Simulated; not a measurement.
# Electron bands of 1T-SnF₂ monolayer

1T-SnF₂ monolayer; a = 3.888 Å in the plane. The plot shows bands calculated with the PBE functional (a plane-wave cutoff of 420 eV and 18 × 18 × 1 k-points). Zero is the top of the valence band.

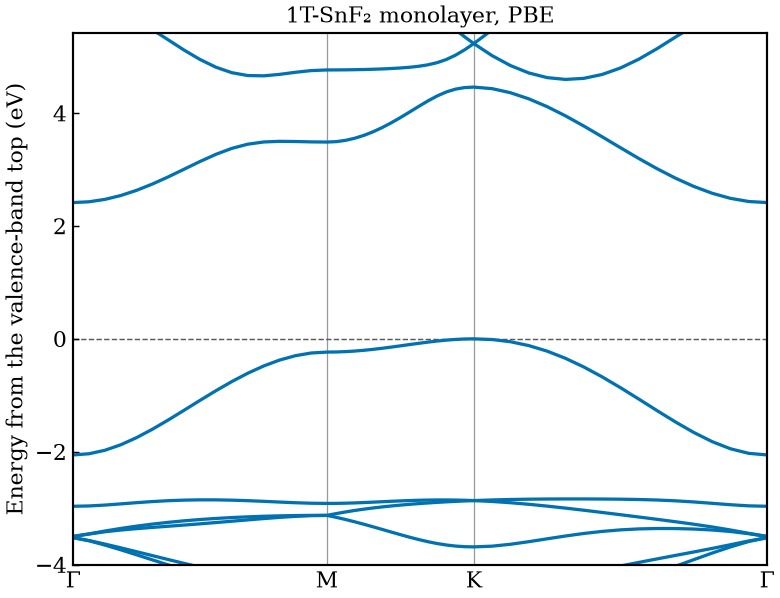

On the lines shown, the highest filled state is at K, the lowest empty one at Γ. That makes an indirect gap of 2.41 eV. Vertical transitions start at 3.72 eV, at M. The uppermost valence band stands alone and spans 2.1 eV. Gaps from PBE tend to fall short of measured ones, often by a third or more. Spin–orbit coupling is left out.

| point | highest filled (eV) | lowest empty (eV) | difference (eV) |
| --- | --- | --- | --- |
| Γ | −2.06 | 2.41 | 4.47 |
| M | −0.23 | 3.49 | 3.72 |
| K | 0.00 | 4.46 | 4.46 |

Cost of the run (SCF, bands and DOS, PBE-D3(BJ), SnF2, 3 atoms, k-mesh 18×18×1, cutoff 420 eV): 34 s of wall time on 2 threads of AMD EPYC (Zen 3), shared host.
